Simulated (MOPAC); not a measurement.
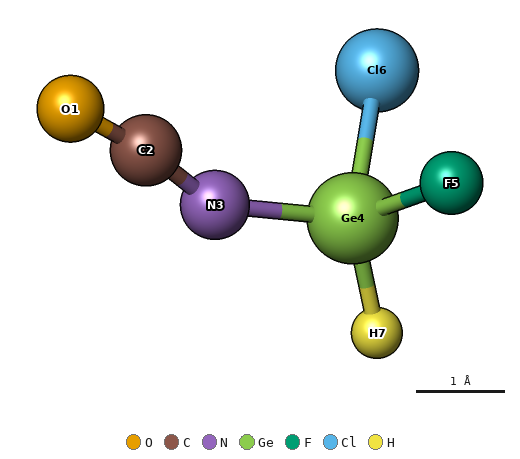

Fig. 1: The starting structure (ball-and-stick view, seen at a tilt; atoms are numbered from 1 in the order of the input). Sticks mark near contacts. Bond lengths as drawn: Cl–Ge 2.14 Å, C–N 1.22 Å, C–O 1.17 Å, F–Ge 1.73 Å, Ge–H 1.47 Å and Ge–N 1.74 Å.

**Run report: CHClFGeNO (charge +1), geometry relaxation (part 1 of 2)**

The run: geometry relaxation of CHClFGeNO, charge +1, multiplicity 2. Method and program: PM6-DH+, unrestricted, dispersion DH+ (MOPAC 23.2.5).

The geometry was optimised with PM6-DH+.

The input (mol.mop):
```
PM6-DH+ DISP GNORM=0.05 CHARGE=1 DOUBLET CYCLES=300 AUX(PRECISION=9) THREADS=1
CHClFGeNO

O 1.893931 1 -1.604466 1 1.740402 1
C 1.131989 1 -1.139009 1 0.979022 1
N 0.309725 1 -0.816741 1 0.131542 1
Ge -0.591373 1 0.422142 1 -0.683064 1
F 0.517834 1 1.712234 1 -1.016897 1
Cl -1.781320 1 1.392244 1 0.802167 1
H -1.290069 1 -0.031507 1 -1.895516 1
```

Run on 1 thread of Intel Xeon (Granite Rapids), 16 GiB of memory available, shared host.

Run as:
```bash
mopac mol.mop
```

Output:
```
MOPAC v23.2.5
PM6-DH+ CALCULATION RESULTS

 *  PM6-DH+    - CORRECT DISPERSION AND HYDROGEN BOND TERMS USING PM6-DH+
 *  DOUBLET    - SPIN STATE DEFINED AS A DOUBLET
 *
 *
 *
 *                 CHARGE ON SYSTEM = +1
 *
 *
 *
 *  THREADS=1  - MULTI-THREADING NOT USED
 *  CYCLES=    - DO A MAXIMUM OF 300 STEPS
 *  GNORM      - EXIT WHEN GRADIENT NORM DROPS BELOW 0.050
 *  AUX        - OUTPUT AUXILIARY INFORMATION
 *  DISP       - PRINT DISPERSION AND HYDROGEN BOND ENERGIES
PM6-DH+ DISP GNORM=0.05 CHARGE=1 DOUBLET CYCLES=300 AUX(PRECISION=9) THREADS=1
 CHClFGeNO

   ATOM   CHEMICAL          X               Y               Z
  NUMBER   SYMBOL      (ANGSTROMS)     (ANGSTROMS)     (ANGSTROMS)

     1       O          1.89393100  *  -1.60446600  *   1.74040200  *
     2       C          1.13198900  *  -1.13900900  *   0.97902200  *
     3       N          0.30972500  *  -0.81674100  *   0.13154200  *
     4      Ge         -0.59137300  *   0.42214200  *  -0.68306400  *
     5       F          0.51783400  *   1.71223400  *  -1.01689700  *
     6      Cl         -1.78132000  *   1.39224400  *   0.80216700  *
     7       H         -1.29006900  *  -0.03150700  *  -1.89551600  *

          CARTESIAN COORDINATES

    NO.       ATOM           X           Y           Z

     1         O          1.8939     -1.6045      1.7404
     2         C          1.1320     -1.1390      0.9790
     3         N          0.3097     -0.8167      0.1315
     4        Ge         -0.5914      0.4221     -0.6831
     5         F          0.5178      1.7122     -1.0169
     6        Cl         -1.7813      1.3922      0.8022
     7         H         -1.2901     -0.0315     -1.8955

 "Third-Generation Hydrogen-Bonding Corrections for Semiempirical QM Methods and Force Fields"

           Empirical Formula: C H N O Ge F Cl  =     7 atoms

      MOLECULAR POINT GROUP   :   C1

 DOUBLET STATE CALCULATION

          UHF CALCULATION, NO. OF ALPHA ELECTRONS =   17
                           NO. OF BETA  ELECTRONS =   16

          Geometry optimization using EF

          *********************************************
          *                                           *
          *                 WARNING                   *
          *                                           *
          *********************************************

          Dispersion parameters missing for Germanium

          *********************************************
          *                                           *
          *              END OF WARNING               *
          *                                           *
          *********************************************

          DIAGONAL MATRIX USED AS START HESSIAN
```

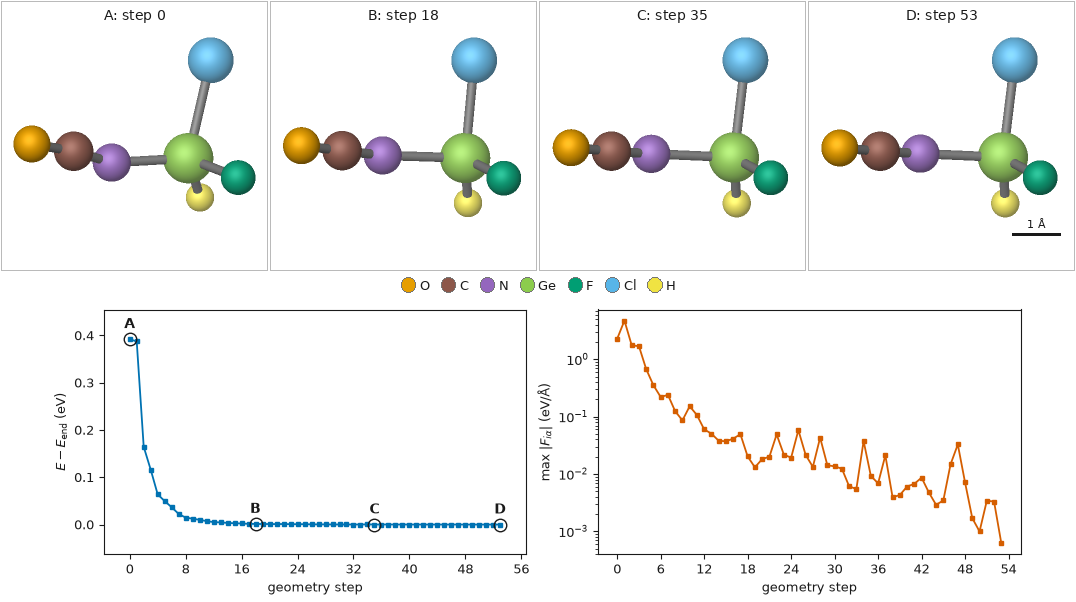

Fig. 2: Frames of the relaxation (ball-and-stick view, seen at a tilt) above the curves, on which the letters mark them (steps are counted from 0).

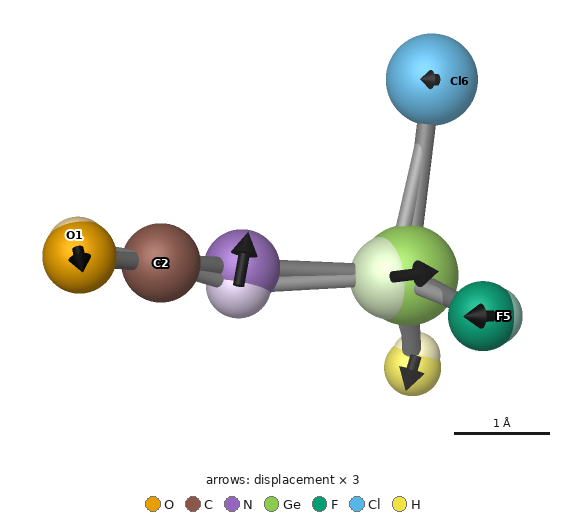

Fig. 3: Start (faint) and end (solid) with the displacements as black arrows, magnified 3 times (ball-and-stick view, seen at a tilt). The two geometries are laid on each other by the best rigid fit. The largest move after the best rigid fit is that of N3, 0.20 Å. By element the largest moves are N 0.20 Å, Ge 0.19 Å, H 0.13 Å, F 0.12 Å, O 0.10 Å, Cl 0.07 Å. Distances before and after: N3–Ge4 1.735 → 1.876 Å, Ge4–Cl6 2.136 → 2.073 Å, C2–N3 1.224 → 1.267 Å, Ge4–F5 1.734 → 1.714 Å. Among the angles that change: Cl6–Ge4–H7 116.6° → 129.7°, N3–Ge4–Cl6 106.7° → 94.5°, N3–Ge4–F5 106.8° → 97.7°. The energy falls by 0.392 eV in 53 geometry steps. The largest force component goes from 2.3 to 0.00062 eV/Å. (Atoms are counted from 1 in the order of the input.)

```
 CYCLE:     1 TIME:   0.008 TIME LEFT:  2.00D  GRAD.:   106.550 HEAT:  107.8309
 CYCLE:     2 TIME:   0.000 TIME LEFT:  2.00D  GRAD.:   209.183 HEAT:  107.7180
 CYCLE:     3 TIME:   0.008 TIME LEFT:  2.00D  GRAD.:    87.168 HEAT:  102.5824
 CYCLE:     4 TIME:   0.000 TIME LEFT:  2.00D  GRAD.:    70.623 HEAT:  101.4672
 CYCLE:     5 TIME:   0.008 TIME LEFT:  2.00D  GRAD.:    25.501 HEAT:  100.2623
 CYCLE:     6 TIME:   0.000 TIME LEFT:  2.00D  GRAD.:    17.868 HEAT:  99.93345
 CYCLE:     7 TIME:   0.000 TIME LEFT:  2.00D  GRAD.:    11.836 HEAT:  99.63388
 CYCLE:     8 TIME:   0.008 TIME LEFT:  2.00D  GRAD.:    10.420 HEAT:  99.30862
 CYCLE:     9 TIME:   0.000 TIME LEFT:  2.00D  GRAD.:     5.790 HEAT:  99.12838
 CYCLE:    10 TIME:   0.000 TIME LEFT:  2.00D  GRAD.:     4.304 HEAT:  99.07666
 CYCLE:    11 TIME:   0.008 TIME LEFT:  2.00D  GRAD.:     8.581 HEAT:  99.01931
 CYCLE:    12 TIME:   0.000 TIME LEFT:  2.00D  GRAD.:     4.865 HEAT:  98.95755
 CYCLE:    13 TIME:   0.000 TIME LEFT:  2.00D  GRAD.:     2.675 HEAT:  98.90947
 CYCLE:    14 TIME:   0.008 TIME LEFT:  2.00D  GRAD.:     2.653 HEAT:  98.89456
 CYCLE:    15 TIME:   0.000 TIME LEFT:  2.00D  GRAD.:     1.874 HEAT:  98.86925
 CYCLE:    16 TIME:   0.000 TIME LEFT:  2.00D  GRAD.:     2.092 HEAT:  98.85388
 CYCLE:    17 TIME:   0.000 TIME LEFT:  2.00D  GRAD.:     1.906 HEAT:  98.84152
 CYCLE:    18 TIME:   0.008 TIME LEFT:  2.00D  GRAD.:     1.706 HEAT:  98.82402
 CYCLE:    19 TIME:   0.000 TIME LEFT:  2.00D  GRAD.:     1.024 HEAT:  98.81951
 CYCLE:    20 TIME:   0.000 TIME LEFT:  2.00D  GRAD.:     0.727 HEAT:  98.81677
 CYCLE:    21 TIME:   0.008 TIME LEFT:  2.00D  GRAD.:     0.798 HEAT:  98.81441
 CYCLE:    22 TIME:   0.000 TIME LEFT:  2.00D  GRAD.:     0.839 HEAT:  98.81203
 CYCLE:    23 TIME:   0.008 TIME LEFT:  2.00D  GRAD.:     2.643 HEAT:  98.81590
 CYCLE:    24 TIME:   0.000 TIME LEFT:  2.00D  GRAD.:     0.903 HEAT:  98.80827
 CYCLE:    25 TIME:   0.000 TIME LEFT:  2.00D  GRAD.:     0.871 HEAT:  98.80677
 CYCLE:    26 TIME:   0.000 TIME LEFT:  2.00D  GRAD.:     2.681 HEAT:  98.80740
 CYCLE:    27 TIME:   0.008 TIME LEFT:  2.00D  GRAD.:     0.974 HEAT:  98.79948
 CYCLE:    28 TIME:   0.000 TIME LEFT:  2.00D  GRAD.:     0.697 HEAT:  98.79770
 CYCLE:    29 TIME:   0.008 TIME LEFT:  2.00D  GRAD.:     1.527 HEAT:  98.79769
 CYCLE:    30 TIME:   0.000 TIME LEFT:  2.00D  GRAD.:     0.578 HEAT:  98.79389
 CYCLE:    31 TIME:   0.000 TIME LEFT:  2.00D  GRAD.:     0.518 HEAT:  98.79332
 CYCLE:    32 TIME:   0.008 TIME LEFT:  2.00D  GRAD.:     0.542 HEAT:  98.79305
 CYCLE:    33 TIME:   0.000 TIME LEFT:  2.00D  GRAD.:     0.266 HEAT:  98.79255
 CYCLE:    34 TIME:   0.000 TIME LEFT:  2.00D  GRAD.:     0.228 HEAT:  98.79234
 CYCLE:    35 TIME:   0.008 TIME LEFT:  2.00D  GRAD.:     1.366 HEAT:  98.79790
 CYCLE:    36 TIME:   0.000 TIME LEFT:  2.00D  GRAD.:     0.342 HEAT:  98.79194
 CYCLE:    37 TIME:   0.000 TIME LEFT:  2.00D  GRAD.:     0.258 HEAT:  98.79179
 CYCLE:    38 TIME:   0.000 TIME LEFT:  2.00D  GRAD.:     0.886 HEAT:  98.79231
 CYCLE:    39 TIME:   0.008 TIME LEFT:  2.00D  GRAD.:     0.189 HEAT:  98.79142
 CYCLE:    40 TIME:   0.000 TIME LEFT:  2.00D  GRAD.:     0.201 HEAT:  98.79136
 CYCLE:    41 TIME:   0.000 TIME LEFT:  2.00D  GRAD.:     0.262 HEAT:  98.79115
 CYCLE:    42 TIME:   0.000 TIME LEFT:  2.00D  GRAD.:     0.300 HEAT:  98.79090
 CYCLE:    43 TIME:   0.008 TIME LEFT:  2.00D  GRAD.:     0.358 HEAT:  98.79046
 CYCLE:    44 TIME:   0.000 TIME LEFT:  2.00D  GRAD.:     0.227 HEAT:  98.79025
 CYCLE:    45 TIME:   0.000 TIME LEFT:  2.00D  GRAD.:     0.144 HEAT:  98.79015
 CYCLE:    46 TIME:   0.000 TIME LEFT:  2.00D  GRAD.:     0.132 HEAT:  98.79005
 CYCLE:    47 TIME:   0.000 TIME LEFT:  2.00D  GRAD.:     0.588 HEAT:  98.79009
 CYCLE:    48 TIME:   0.008 TIME LEFT:  2.00D  GRAD.:     1.126 HEAT:  98.79033
 CYCLE:    49 TIME:   0.000 TIME LEFT:  2.00D  GRAD.:     0.278 HEAT:  98.78984
 CYCLE:    50 TIME:   0.000 TIME LEFT:  2.00D  GRAD.:     0.066 HEAT:  98.78978
 CYCLE:    51 TIME:   0.000 TIME LEFT:  2.00D  GRAD.:     0.058 HEAT:  98.78977
 CYCLE:    52 TIME:   0.008 TIME LEFT:  2.00D  GRAD.:     0.136 HEAT:  98.78977
 CYCLE:    53 TIME:   0.000 TIME LEFT:  2.00D  GRAD.:     0.120 HEAT:  98.78978
 CYCLE:    54 TIME:   0.000 TIME LEFT:  2.00D  GRAD.:     0.030 HEAT:  98.78978

     GRADIENT =  0.03023 IS LESS THAN CUTOFF =  0.05000

 -------------------------------------------------------------------------------
 PM6-DH+ DISP GNORM=0.05 CHARGE=1 DOUBLET CYCLES=300 AUX(PRECISION=9) THREADS=1
 CHClFGeNO

     GEOMETRY OPTIMISED USING EIGENVECTOR FOLLOWING (EF).
     SCF FIELD WAS ACHIEVED

                              PM6-DH+ CALCULATION

          FINAL HEAT OF FORMATION =         98.78978 KCAL/MOL =     413.33643 KJ/MOL

          TOTAL ENERGY            =     -32401.71889 KCAL/MOL = ELECTRONIC ENERGY + CORE-CORE REPULSION
          ENERGY OF ATOMS         =      32501.00191 KCAL/MOL
                              SUM =         99.28302 KCAL/MOL
          DISPERSION ENERGY       =         -0.49324 KCAL/MOL
                              SUM =         98.78978 KCAL/MOL = FINAL HEAT OF FORMATION

          TOTAL ENERGY            =      -1405.07152 EV
          ELECTRONIC ENERGY       =      -3741.29804 EV
          CORE-CORE REPULSION     =       2336.22653 EV
          COSMO AREA              =        137.12 SQUARE ANGSTROMS
          COSMO VOLUME            =        127.74 CUBIC ANGSTROMS

          GRADIENT NORM           =          0.03023          =       0.01143 PER ATOM
          IONIZATION POTENTIAL    =         15.977268 EV
          ALPHA SOMO LUMO (EV)    =        -16.018 -6.272
          BETA  SOMO LUMO (EV)    =        -15.977 -9.342
          NO. OF ALPHA ELECTRONS  =         17
          NO. OF BETA  ELECTRONS  =         16
          MOLECULAR WEIGHT        =        170.0664         POINT GROUP:  C1

          MOLECULAR DIMENSIONS (Angstroms)

            Atom       Atom       Distance
            H     7    O     1     5.08589
           Cl     6    F     5     2.95389
            O     1    F     5     2.15251

          SCF CALCULATIONS        =         64

          WALL-CLOCK TIME         =      0.141 SECONDS
          COMPUTATION TIME        =      0.139 SECONDS

   ATOM   CHEMICAL          X               Y               Z
  NUMBER   SYMBOL      (ANGSTROMS)     (ANGSTROMS)     (ANGSTROMS)

     1       O          1.97419971  *  -1.59748822  *   1.71400976  *
     2       C          1.16220709  *  -1.15076722  *   1.01307024  *
     3       N          0.20962468  *  -0.76089172  *   0.27417198  *
     4      Ge         -0.68558924  *   0.50984167  *  -0.77603174  *
     5       F          0.61006872  *   1.61761939  *  -0.95194587  *
     6      Cl         -1.74112935  *   1.32130977  *   0.81344904  *
     7       H         -1.18027596  *  -0.13970099  *  -1.99953633  *

                             CARTESIAN COORDINATES

   1    O        1.974199709    -1.597488222     1.714009762
   2    C        1.162207085    -1.150767218     1.013070243
   3    N        0.209624677    -0.760891724     0.274171982
   4   Ge       -0.685589243     0.509841672    -0.776031740
   5    F        0.610068722     1.617619387    -0.951945867
   6   Cl       -1.741129355     1.321309770     0.813449039
   7    H       -1.180275964    -0.139700987    -1.999536328

           Empirical Formula: C H N O Ge F Cl  =     7 atoms

      MOLECULAR POINT GROUP   :   C1

          ALPHA EIGENVALUES
 -43.59266 -41.81863 -38.40897 -31.15367 -27.89229 -24.63937 -23.82249 -22.97179
 -21.58583 -20.44153 -19.55793 -19.40992 -18.78009 -17.82597 -17.61882 -16.25120
 -16.01842  -6.27178  -5.99884  -5.70217  -5.17358  -4.04407  -3.55017  -2.51898
  -2.03287  83.20340  83.37050  83.50686  84.37801  84.38644

           BETA EIGENVALUES
 -43.60323 -40.60972 -37.00998 -30.91148 -26.99694 -24.09502 -22.62958 -22.12333
 -21.10014 -20.13591 -19.42316 -18.61373 -17.86419 -16.95402 -16.17799 -15.97727
  -9.34223  -5.97682  -5.56323  -5.32179  -4.44668  -3.96319  -3.15103  -2.41878
  -1.63492  83.27860  83.43552  83.56537  84.39000  84.39986

              NET ATOMIC CHARGES AND DIPOLE CONTRIBUTIONS

  ATOM NO.   TYPE          CHARGE      No. of ELECS.   s-Pop       p-Pop       d-Pop
    1          O           0.090503        5.9095     1.85977     4.04973
    2          C           0.522700        3.4773     1.07993     2.39737
    3          N          -0.318119        5.3181     1.68133     3.63679
    4         Ge           1.226139        2.7739     1.14141     1.63245
    5          F          -0.439607        7.4396     1.96247     5.47714
    6         Cl          -0.162924        7.1629     1.99743     5.16125     0.00423
    7          H           0.081308        0.9187     0.91869
 DIPOLE           X         Y         Z       TOTAL
 POINT-CHG.     0.517    -5.742    -0.991     5.849
 HYBRID         0.796     0.202     0.962     1.265
 SUM            1.313    -5.539    -0.029     5.693

          ATOMIC ORBITAL ELECTRON POPULATIONS

     Atom    s        px        py        pz      x^2-y^2     xz        z^2       yz        xy
    1  O   1.85977   1.34864   1.43687   1.26422
    2  C   1.07993   0.79671   0.79516   0.80551
    3  N   1.68133   1.22556   1.34609   1.06513
    4 Ge   1.14141   0.50053   0.46812   0.66381
    5  F   1.96247   1.72403   1.78370   1.96941
    6 Cl   1.99743   1.77902   1.82332   1.55892   0.00030   0.00143   0.00080   0.00096   0.00075
    7  H   0.91869

                    (SZ)    =    0.500000
                    (S**2)  =    0.798669

          ATOMIC ORBITAL SPIN POPULATIONS

    Atom   Total    s     px     py     pz   x^2-y^2  xz     z^2    yz     xy
         Atomic
    1  O  0.3907  0.008  0.062  0.109  0.212
    2  C -0.2819 -0.026 -0.055 -0.089 -0.111
    3  N  0.8860  0.034  0.138  0.254  0.460
    4 Ge -0.0508 -0.004 -0.013 -0.013 -0.022
    5  F -0.0044 -0.000 -0.000 -0.003 -0.001
    6 Cl  0.0510 -0.000  0.021  0.021  0.009 -0.000 -0.000  0.000 -0.000  0.000
    7  H  0.0093  0.009

 *                    *
 * JOB ENDED NORMALLY *
 *                    *

 TOTAL JOB TIME:             0.14 SECONDS

 == MOPAC DONE ==
```

Trajectory as extended XYZ (Å, eV, eV/Å), 30 of the 54 frames kept, from step=0 to step=53:
```
7
Properties=species:S:1:pos:R:3:forces:R:3 step=0 energy=4.67599
O     1.8939   -1.6045    1.7404    0.0179   0.0673   0.1512
C     1.1320   -1.1390    0.9790    2.2877  -1.2778   1.8139
N     0.3097   -0.8167    0.1315   -1.2613   0.1915  -0.6353
Ge   -0.5914    0.4221   -0.6831   -1.4928   2.1265  -1.2545
F     0.5178    1.7122   -1.0169   -0.0368  -0.4249   0.2601
Cl   -1.7813    1.3922    0.8022    0.4817  -0.4778  -0.1846
H    -1.2901   -0.0315   -1.8955    0.0036  -0.2049  -0.1508
7
Properties=species:S:1:pos:R:3:forces:R:3 step=2 energy=4.44839
O     1.9322   -1.6223    1.8049   -1.6543   1.0255  -1.7557
C     1.1767   -1.1694    1.0103    0.6642  -0.6857   0.6240
N     0.2893   -0.8290    0.1394    1.1635  -0.4562   1.5178
Ge   -0.6380    0.4914   -0.7382   -0.8994   0.2030   0.1717
F     0.5186    1.6799   -1.0112    0.7284   0.4951  -0.0242
Cl   -1.7537    1.3570    0.8121    0.2002  -0.2099   0.0408
H    -1.2919   -0.0487   -1.9057   -0.2026  -0.3718  -0.5745
7
Properties=species:S:1:pos:R:3:forces:R:3 step=4 energy=4.34778
O     1.9266   -1.6157    1.8030    0.0707  -0.0433  -0.0554
C     1.1919   -1.1911    1.0124   -0.3796   0.2023  -0.2647
N     0.2944   -0.8262    0.1816    0.1483   0.1293   0.2955
Ge   -0.6667    0.5049   -0.7454   -0.1634  -0.0652  -0.6740
F     0.5452    1.6932   -1.0177   -0.0203  -0.2262   0.1220
Cl   -1.7397    1.3388    0.8118    0.0316  -0.0509   0.2187
H    -1.2959   -0.0745   -1.9714    0.3126   0.0541   0.3579
```
